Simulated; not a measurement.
## One crystal, many levels of theory: SnS (rocksalt (001) film, 3 layers)

Aim: the gap of SnS (rocksalt (001) film, 3 layers) at several levels of theory on one structure, with the time that each takes.

Program: an electronic-structure code. Level of theory: density functionals, hybrids and G0W0, plane waves, PAW. Results are calculated unless marked as measured.

## (1) Starting point

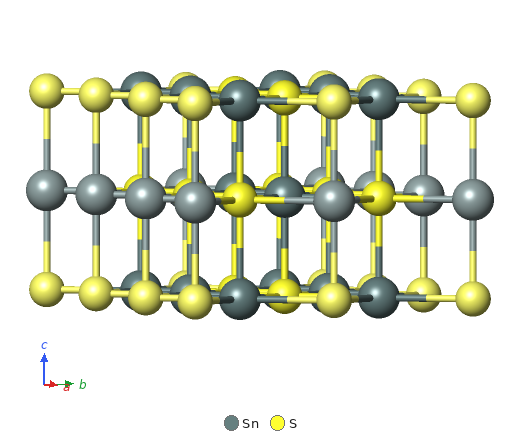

Start, viewed from the side, with the c axis up; tin teal, sulfur yellow. 2×1×1 cells are drawn. Some periodic images of atoms are drawn too.

The cell holds 6 atoms: 3 Sn and 3 S. Cell: a = 4.101 Å, b = 4.101 Å, c = 34.200 Å, α = 90.0°, β = 90.0°, γ = 90.0°. It derives from SnS. Vacuum lies along c.

The structure was relaxed with PBEsol (ions only). The runs that relaxed it are not among those shown. The Coulomb interaction is cut off across the vacuum.

## (2) PBEsol on the 6×6×1 mesh

The cheap functional maps the bands first; the places of the edges decide which points the dearer methods must see.

This step: DFT, PBEsol, plane waves, PAW; PAW set soft_1.

Input file input.yaml:

```yaml
crystal:
  lattice:
    - [4.1012193309, 0.0, 0.0]
    - [0.0, 4.1012193309, 0.0]
    - [0.0, 0.0, 34.2]
  atoms:
    - { symbol: Sn, position: [0.0, 0.0, 0.4192898877] }
    - { symbol: S, position: [0.5, 0.5, 0.4193366092] }
    - { symbol: Sn, position: [0.5, 0.5, 0.5] }
    - { symbol: S, position: [0.0, 0.0, 0.5] }
    - { symbol: Sn, position: [0.0, 0.0, 0.5807101123] }
    - { symbol: S, position: [0.5, 0.5, 0.5806633908] }
  periodic: [true, true, false]
kpoints:
  mp_grid: { grid: [6, 6, 1] }
  band_path:
    path: [[0, 0, 0], [0.5, 0, 0], [0.5, 0.5, 0], [0, 0.5, 0], [0, 0, 0]]
    npoints: 10
hamiltonian:
  xc: pbesol
  pseudopotentials: { kind: paw, paw: { folder: soft_1 }, xc_functional: pbe }
scf:
  occupations: { method: fermi_dirac, width: 0.02 }
  n_extra_bands: 6
output:
  eigenvalues: true
  write_density: true
  write_potential: true
  elf: true
  volumetric_format: npy
```

Run with:

```bash
$ dft run input.yaml --threads 8 --pin off --max-ram 17510MiB --backend cpu --events-out ev --progress --plain --runs-dir out
```

Numbers of over 12 decimals in the logs are rounded to 6 here.

Output:

```text
scf.n_extra_bands = 6 over 30 filled bands (N_el = 60.0): the run solves 36 bands
Engine: dft, aarch64-unknown-linux-gnu
Pseudopotentials: kind: paw
Pseudopotential: Sn, paw, valence charge 14, recommended cutoff 420 eV (normal), soft_1/Sn.paw
Pseudopotential: S, paw, valence charge 6, recommended cutoff 420 eV (normal), soft_1/S.paw
Functional definition: PBEsol
  exchange = pbesol_x
  correlation = pbesol_c
Crystal: 6 atoms, lattice volume = 575.244 Å³
Basis set: ecut = 420 eV, 11283 PW (Γ)
Bands: 36, of which v1, the nominal top of the filled ones, is band 30 counted from 1 (29 counted from 0)
Symmetry: 16 space group operations
Space group: P4/mmm (ITA 123), of the structure as read, at distance tolerance 8.3e-5 Å
k-points: 10 of 36
Non-local potential: Sn, projectors of the file, l = 0: 2, l = 1: 2, l = 2: 2, l = 3: 1
Non-local potential: S, projectors of the file, l = 0: 2, l = 1: 2, l = 2: 1
PAW form: soft (Blöchl's): semilocal exchange-correlation on the pseudo side does not see the compensation charge
PAW frozen core: Sn, regenerated for the run's functional, and the local potential with it (the file was generated under x = pbe(κ = 0.804, μ = 0.219515), c = pbe(β = 0.066725))
PAW frozen core: S, regenerated for the run's functional, and the local potential with it (the file was generated under x = pbe(κ = 0.804, μ = 0.219515), c = pbe(β = 0.066725))
PAW one-centre angular grid: Sn, 590 points (default); XC on 64 Gauss nodes
PAW one-centre angular grid: S, 110 points (default); XC on 64 Gauss nodes
Initial density: superposition of atomic densities (neutral atoms: chi_scale 0, normalization atom)
Initial wavefunctions: pseudopotential atomic-orbital guess
Functional: x = pbesol(κ = 0.804, μ = 0.123457), c = pbesol(β = 0.046)
SCF iter   1: F=—  HF=-20507.372953 eV  |F-HF|=—  |Δ(HF+E_count)|=         —  Δρ=1.65e-2  dr2=3.86e0  ethr=3.10e-3  ⟨swp⟩=18.7  Hψ=2611  notcnv=0
preconditioner: auto → Resta (q_TF=auto, 1.872 Å⁻¹)  ε∞=1.6  [insulator: Δε(μ)=0.523 eV  Ē_g=15.823 eV  σ=0.020 eV  W_gap=1.00  n_scr=64 (ndim 8)  ℏωp=12.0 eV  f_vac=0.703  D(μ)=0.00/eV (n_scr^D=0)  ε∞_Penn≈1.6  vacuum switching on, ρ_ref=1.8e-2 e/Å³]
SCF iter   2: F=—  HF=-20506.310520 eV  |F-HF|=—  |Δ(HF+E_count)|=    1.06e0  Δρ=7.02e-3  dr2=2.70e-1  ethr=3.10e-3  ⟨swp⟩=4.2  Hψ=775  notcnv=0  defer=13
SCF iter   3: F=—  HF=-20506.262594 eV  |F-HF|=—  |Δ(HF+E_count)|=   4.79e-2  Δρ=2.95e-3  dr2=4.99e-2  ethr=4.50e-4  ⟨swp⟩=3.5  Hψ=676  notcnv=0  defer=13
SCF iter   4: F=—  HF=-20506.266807 eV  |F-HF|=—  |Δ(HF+E_count)|=   4.21e-3  Δρ=1.05e-3  dr2=4.88e-2  ethr=8.32e-5  ⟨swp⟩=4.6  Hψ=728  notcnv=0  defer=13
SCF iter   5: F=—  HF=-20506.259430 eV  |F-HF|=—  |Δ(HF+E_count)|=   7.38e-3  Δρ=3.43e-4  dr2=8.43e-4  ethr=8.14e-5  ⟨swp⟩=3.8  Hψ=579  notcnv=0  defer=13
SCF iter   6: F=—  HF=-20506.259632 eV  |F-HF|=—  |Δ(HF+E_count)|=   2.02e-4  Δρ=2.44e-4  dr2=2.34e-4  ethr=1.40e-6  ⟨swp⟩=3.1  Hψ=803  notcnv=0  defer=13
SCF iter   7: F=—  HF=-20506.259666 eV  |F-HF|=—  |Δ(HF+E_count)|=   3.34e-5  Δρ=1.34e-4  dr2=1.20e-4  ethr=3.90e-7  ⟨swp⟩=3.0  Hψ=778  notcnv=0  defer=13
SCF iter   8: F=—  HF=-20506.259625 eV  |F-HF|=—  |Δ(HF+E_count)|=   4.12e-5  Δρ=4.58e-5  dr2=1.41e-5  ethr=2.01e-7  ⟨swp⟩=2.3  Hψ=635  notcnv=0  defer=13
SCF iter   9: F=—  HF=-20506.259735 eV  |F-HF|=—  |Δ(HF+E_count)|=   1.10e-4  Δρ=7.83e-6  dr2=5.44e-7  ethr=2.35e-8  ⟨swp⟩=2.8  Hψ=748  notcnv=0  defer=13
SCF iter  10: F=-20506.259735 eV  HF=-20506.259735 eV  |F-HF|=1.33e-8  |Δ(HF+E_count)|=   4.08e-8  Δρ=2.46e-6  dr2=3.16e-8  ethr=1.67e-10  ⟨swp⟩=18.4  Hψ=1721  notcnv=0
SCF 1 converged in 10 iterations: F = -20506.259735 eV  dr2 = 3.16e-8
[...]
NSCF: frozen V_eff on 41 k-points
WARN: The output density's exchange-correlation potential varies sharply where the density is thin. Do not read a vacuum level from v_tot or v_xc, or from such a field of the output density. On a cell that repeats whose density bears no net charge and no dipole along the vacuum's axis use v_es (v_loc + v_h of the components); under efield.dipole_correction with no amplitude use v_es + v_field, which holds any externa [...]
SCF converged after 10 iterations
Free energy (F): -20506.259735 eV
Harris-Foulkes:  -20506.259735 eV  (|F-HF|=1.33e-8)
Internal energy: -20506.259708 eV  (E = F + TS)
E sigma→0 (E₀):  -20506.259722 eV
Entropy (-TS):   -0.000026 eV (-0.004 meV/atom)
Fermi energy:    -3.961539 eV
--- Per-component energies (eV) ---
  E_band       = -1070.533543
  E_kinetic    = 811.186274
  E_local      = -117850.412506  (includes V_loc(G=0)·N_el)
  E_nonlocal   = 545.647709
  E_hartree    = 58449.970727
  E_xc         = -636.305516
  E_vxc        = -485.814429  (∫ρ·V_xc dr)
  E_paw        = -14659.085067  (= ΣΔE_a)
  E_vpaw       = -991.068118  (= ΣTr[D̂ρ^β])
  E_aug_tail   = 0.000866  (compensation charges beyond the density's cutoff)
  E_ewald      = 52831.697438
  E_core_change = 1.040367  (= ΣΔE_core)
  E_smearing   = -0.000026  (= −TS)
  E_closure    = 0.000000  (closes the sum)
  Σ components = -20506.259735   (vs F -20506.259735, Δ=0.00e0)
--- Band table (eV; the first three rows and the last of 10) ---
  k-point 0: bands = [... 26 lower, -6.8348, -6.8348, -6.2147, -5.9521, -2.2126, -2.0984, -1.1924 (-1.1924°), -0.2027 (-0.2250°), ... 2 higher]
  k-point 1: bands = [... 26 lower, -6.6907, -6.3207, -5.9035, -5.7241, -2.5739, -2.0168, -0.9920, -0.9813, ... 2 higher]
  k-point 2: bands = [... 26 lower, -6.4228, -5.4844, -5.2677, -4.5995, -3.4840, -2.5534, -2.4722, -2.1860, ... 2 higher]
  k-point 9: bands = [... 26 lower, -8.3216, -7.3541, -7.1408, -5.1956, -2.6607, -0.6562, -0.6562, -0.4484, ... 2 higher]
  ° read free of the cell's end (the report's vacuum.weakly_bound_levels)
```

It took 6 s on 8 threads of Arm Neoverse V1, shared host; peak memory 1.3 GiB.

In the SCF lines HF is the Harris–Foulkes energy and dr2 the Hartree energy of the density residual, in eV; the loop may stop once dr2 is under the threshold and the program's other checks hold. Hψ counts applications of the Hamiltonian.

Numbers from this step:

```
filled bands                    : 30
gap                             : 0.2725 eV
valence top at                  : k = (0.450, 0.000, 0.000)
conduction bottom at            : X
least direct gap                : 0.2894 eV
cell height                     : 34.2 Å
thickness between outer atoms   : 5.521 Å
ionisation potential (top face) : 4.089 eV
electron affinity (top face)    : 3.817 eV
```

The gap is indirect, with the least direct gap 0.017 eV higher.

## (3) PBEsol+SOC on the 6×6×1 mesh

The many-body steps leave out spin-orbit coupling, so its effect is taken from a two-component run, with twice the bands.

This step: DFT, PBEsol with spin-orbit coupling, plane waves, PAW; PAW set soft_1.

Changes to input.yaml since step 2:

```diff
@@ -16,15 +16,19 @@
   band_path:
-    path: [[0, 0, 0], [0.5, 0, 0], [0.5, 0.5, 0], [0, 0.5, 0], [0, 0, 0]]
-    npoints: 10
+    path:
+      - [0.0, 0.0, 0.0]
+      - [0.5, 0.0, 0.0]
+      - [0.5, 0.5, 0.0]
+      - [0.0, 0.5, 0.0]
+      - [0.45, 0.0, 0.0]
+    npoints: 1
 hamiltonian:
   xc: pbesol
-  pseudopotentials: { kind: paw, paw: { folder: soft_1 }, xc_functional: pbe }
+  pseudopotentials: { kind: paw_fr, paw: { folder: soft_1 }, xc_functional: pbe }
 scf:
   occupations: { method: fermi_dirac, width: 0.02 }
-  n_extra_bands: 6
+  n_extra_bands: 12
+magnetization:
+  noncollinear: true
+  spin_orbit: true
 output:
   eigenvalues: true
-  write_density: true
-  write_potential: true
-  elf: true
-  volumetric_format: npy
```

Output:

```text
[...]
non-collinear run that drives no moment, with spin-orbit: no starting moment large enough to seed its density (crystal.atoms[].spin), no starting occupations that ask for one, no magnetisation constraint and no magnetic field, so the semilocal B_xc is pinned to zero
Crystal: 6 atoms, lattice volume = 575.244 Å³
Basis set: ecut = 420 eV, 11283 PW (Γ)
Bands: 72, of which v1, the nominal top of the filled ones, is band 60 counted from 1 (59 counted from 0)
Symmetry: 16 space group operations + 16 with time reversal
[...]
k-points: 10 of 36
Projection manifold: j_resolved (fully-relativistic pseudo-atomic orbitals)
[...]
SCF iter   1: F=—  HF=-20513.602017 eV  |F-HF|=—  |Δ(HF+E_count)|=         —  Δρ=1.64e-2  dr2=3.83e0  dr2_m=0.00e0 (ungated)  ethr=3.10e-3  |M|=0.00e0 ∫|m|=0.00e0 μB  |m|>n=0.0e0 m-floor=0.0e0 τ_xc=0.0e0  β_m=0.30  ⟨swp⟩=14.7  Hψ=2633  notcnv=0  defer=2
[...]
site 3: m = (+0.0000, +0.0000, +0.0000) μB, |m| = 0.0000 μB  (R = 1.14 Å)
  site 4: m = (+0.0000, +0.0000, +0.0000) μB, |m| = 0.0000 μB  (R = 1.14 Å)
  site 5: m = (+0.0000, +0.0000, +0.0000) μB, |m| = 0.0000 μB  (R = 1.14 Å)
Free energy (F): -20512.512027 eV
[...]
Internal energy: -20512.511726 eV  (E = F + TS)
E sigma→0 (E₀):  -20512.511877 eV
Entropy (-TS):   -0.000301 eV (-0.050 meV/atom)
Fermi energy:    -4.019849 eV
[...]
--- Band table (eV; the first three rows and the last of 10) ---
  k-point 0: bands = [... 56 lower, -6.2201, -6.2201, -5.9535, -5.9535, -2.2333, -2.2333, -2.1268, -2.1268, ... 8 higher]
  k-point 1: bands = [... 56 lower, -5.9140, -5.9140, -5.7212, -5.7212, -2.6019, -2.6019, -2.0597, -2.0597, ... 8 higher]
  k-point 2: bands = [... 56 lower, -5.2770, -5.2770, -4.6041, -4.6041, -3.5237, -3.5237, -2.6329, -2.6329, ... 8 higher]
  k-point 9: bands = [... 56 lower, -7.1397, -7.1397, -5.2015, -5.2015, -2.6824, -2.6824, -0.6567, -0.6567, ... 8 higher]
  ° read free of the cell's end (the report's vacuum.weakly_bound_levels)
[key lines of the parts left out:]
SCF converged after 10 iterations
Magnetization: |M| = 0.0000 μB,  M = (+0.0000, +0.0000, +0.0000) μB
```

Elapsed: 26 s, on 8 threads; peak memory 4 GiB; 3.3 min of CPU time.

This step gave:

```
gap                             : 0.1744 eV
valence top at                  : X
conduction bottom at            : X
least direct gap                : 0.1744 eV
cell height                     : 34.2 Å
thickness between outer atoms   : 5.521 Å
ionisation potential (top face) : 4.107 eV
electron affinity (top face)    : 3.933 eV
```

The gap stands −0.10 eV against PBEsol.

## (4) HSE06 on the 4×4×1 mesh

The screened hybrid is the usual rung above semilocal functionals: a quarter of exact exchange, cut off beyond a few ångström.

This step: DFT, HSE06, plane waves, PAW; PAW set soft_1.

Changes to input.yaml since step 3:

```diff
@@ -14,3 +14,3 @@
 kpoints:
-  mp_grid: { grid: [6, 6, 1] }
+  mp_grid: { grid: [4, 4, 1] }
   band_path:
@@ -24,11 +24,12 @@
 hamiltonian:
-  xc: pbesol
-  pseudopotentials: { kind: paw_fr, paw: { folder: soft_1 }, xc_functional: pbe }
+  xc: hse06
+  pseudopotentials: { kind: paw, paw: { folder: soft_1 } }
 scf:
-  occupations: { method: fermi_dirac, width: 0.02 }
-  n_extra_bands: 12
-magnetization:
-  noncollinear: true
-  spin_orbit: true
+  occupations: { method: fixed }
+  n_extra_bands: 6
 output:
   eigenvalues: true
+  write_density: true
+  write_potential: true
+  elf: true
+  volumetric_format: npy
```

Output:

```text
[...]
davidson cushion auto → on  (no smearing: the cushion is to keep the highest requested band from converging to the state above it; pin scf.eigensolver.cushion to override)
Crystal: 6 atoms, lattice volume = 575.244 Å³
Basis set: ecut = 420 eV, 11283 PW (Γ)
Bands: 36, of which v1, the nominal top of the filled ones, is band 30 counted from 1 (29 counted from 0)
Symmetry: 16 space group operations
[...]
k-points: 6 of 16
[...]
k-point 0: bands = [... 26 lower, -7.4282, -7.4282, -6.6002, -6.4037, -1.8666, -1.7915, -0.7799, -0.1353, ... 2 higher]
  k-point 1: bands = [... 26 lower, -7.1204, -6.2656, -5.9424, -5.4043, -2.6700, -1.5359, -1.3321, -1.2842, ... 2 higher]
  k-point 2: bands = [... 26 lower, -6.8534, -4.9591, -4.4575, -4.1686, -3.4889, -3.3575, -2.7674, -2.7348, ... 2 higher]
  k-point 5: bands = [... 26 lower, -9.0324, -8.0128, -7.6406, -5.5743, -2.2730, -0.1999, -0.1999, 0.0949, ... 2 higher]
  the weakly bound empty levels are not read free of the cell's end (exact_exchange)
[key lines of the parts left out:]
Free energy (F): -20794.504032 eV
Fermi energy:    -4.168554 eV
```

The job ended after 74 s (8 threads; peak memory 8.1 GiB).

Numbers from this step:

* gap: 0.6660 eV
* valence top at: k = (0.450, 0.000, 0.000)
* conduction bottom at: X
* least direct gap: 0.6796 eV
* ionisation potential (top face): 4.155 eV
* electron affinity (top face): 3.489 eV

The gap stands +0.39 eV against PBEsol.

(Part 1 of 2 ends here.)

[Paths, hosts, dates, memory and timing lines, banners, echoed tables and standing remarks are left out of the program output.]

[Logs are printed without paths, hosts, clocks, repeated set-up lines and the standing remarks that a program may print on its own settings, such as how far it seeks lower states.]

[Runs of the session that timed out or met a known fault of the program may be left out.]

[Cells called generated may have been cut or substituted from an entry of the Crystallography Open Database or the Materials Project.]

[Hosts, paths, dates, database ids (printed as entryN), source tags and the programs' standing remarks are cut or masked in the printed files.]
